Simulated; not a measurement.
**C2H5AlClF: density, localisation and related maps**

Input

```
crystal:
  periodic: [false, false, false]
  atoms:
    - {symbol: C, position_ang: [-1.414302, 0.468333, 0.349430]}
    - {symbol: C, position_ang: [-0.011914, 0.476945, -0.287103]}
    - {symbol: Al, position_ang: [0.207266, 1.559188, -1.900493]}
    - {symbol: Cl, position_ang: [-1.361682, 2.682361, -2.764077]}
    - {symbol: F, position_ang: [1.669536, 1.641654, -2.675942]}
    - {symbol: H, position_ang: [-1.437886, -0.163705, 1.245858]}
    - {symbol: H, position_ang: [-1.730814, 1.473684, 0.648141]}
    - {symbol: H, position_ang: [-2.171951, 0.084797, -0.342673]}
    - {symbol: H, position_ang: [0.736852, 0.826770, 0.438727]}
    - {symbol: H, position_ang: [0.300333, -0.546475, -0.541849]}
basis:
  gaussian: {orbitals: def2-TZVPD}
hamiltonian: {xc: pbe0}
output: {forces: true, orbitals: {seedname: orbitals}}
```

Command:

```sh
dft run input.yaml --threads 1 --pin off --max-ram 2610MiB --events-out events.jsonl --progress --plain --runs-dir runs
```

Geometry: B3LYP/6-31G*.

All numbers below come from isolated molecule in a Gaussian basis; Kohn-Sham density functional theory, functional PBE0.

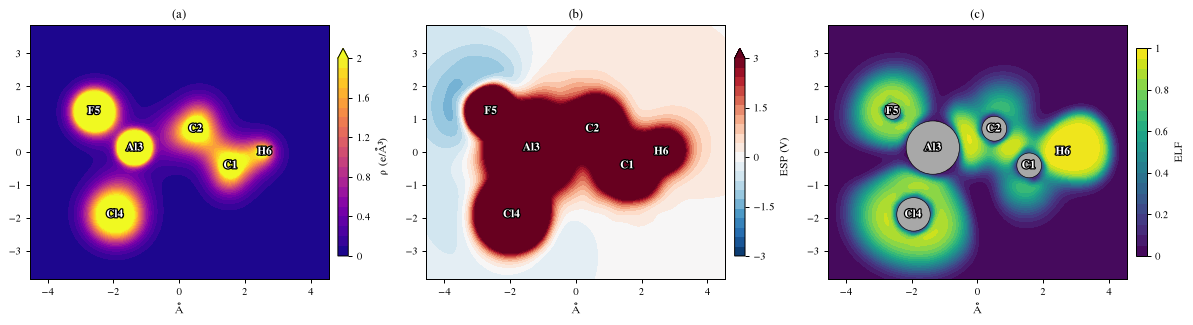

Figure 1. (a) total electron density; (b) electrostatic potential; (c) ELF on the plane of atoms C2, Al3 and F5. Grey discs cover the atomic cores in the ELF map.

### Interpret the plot.

- Atoms in the plane: C, Al, Cl, F and H.
- C–C (1.54 Å): ρ is about 1.6 e/Å³ halfway; the ELF peaks at about 0.95 between the atoms (localised, covalent bonding).
- Al–F (1.66 Å): ρ is about 0.9 e/Å³ halfway; the ELF peaks at about 0.85 in the valence shell of F, 0.6 Å from its nucleus, and is about 0.40 at the midpoint.
- C–Al (1.96 Å): ρ at the midpoint is about 0.73 e/Å³; the ELF peaks at about 0.95 between the atoms, as expected for a polar covalent bond.
- Al–Cl (2.11 Å): ρ is about 0.72 e/Å³ halfway; the ELF peaks at about 0.85 in the valence shell of Cl, 0.9 Å from its nucleus, and is about 0.80 at the midpoint.
- C–H (1.10 Å): the density is about 2 e/Å³ at the midpoint; the ELF climbs to about 1 towards the hydrogen, as it does in any bond to H: an ordinary covalent bond to hydrogen.
- The ELF also peaks beside Cl4 and F5, away from the bonds: lone-pair regions.
- In this plane, outside the dense part of the molecule, the potential is most negative (−1.4 V) near F5.

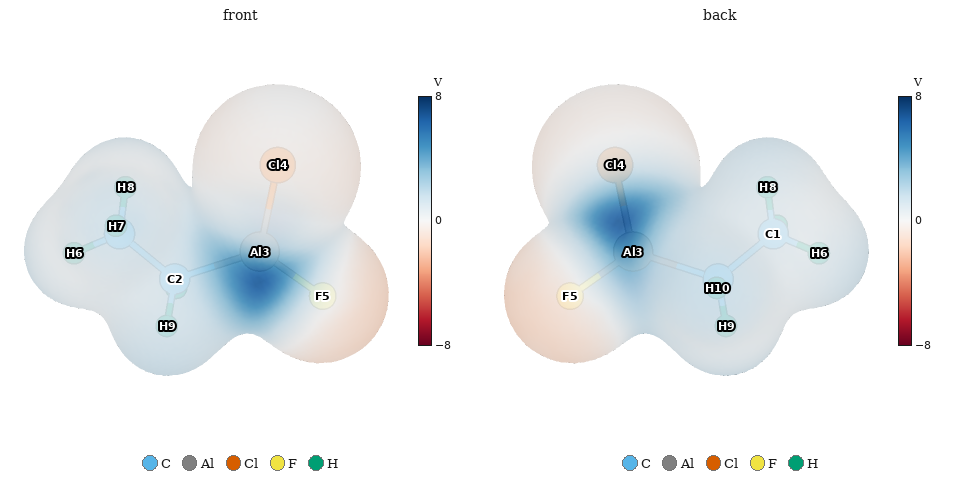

Figure 2. The molecular electrostatic potential painted on the density surface at 0.004 e/bohr³, seen from the front and from behind; the colour scale runs from red (negative) to blue (positive).

### Which sites attract a positive test charge, and which a negative one?

A positive charge is drawn to the negative regions and a negative charge to the positive ones. The most negative region (about −1.3 V) lies over F5, the most positive (about +6.3 V) over Al3.

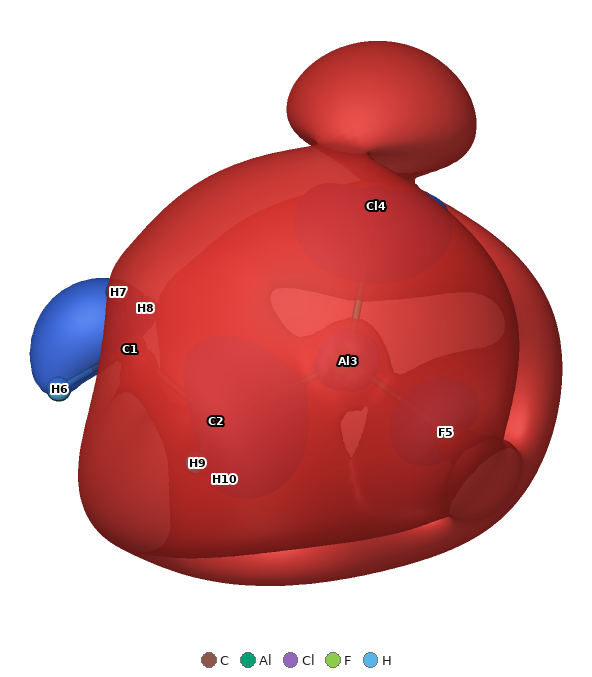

Figure 3. The LUMO at ±0.04 Å⁻³ᐟ² (red and blue are the two phases), seen at a tilt.

### What is the character of this orbital?

Its weight (Hirshfeld) is mainly on Al3 (about 55 %), Cl4 (about 15 %) and C2 (about 10 %). Its energy is −0.90 eV.

Cost: the run behind this (10 atoms in its input) took 19 s of wall time on one thread of Arm Neoverse V1. The host was shared, and the program was a development build.
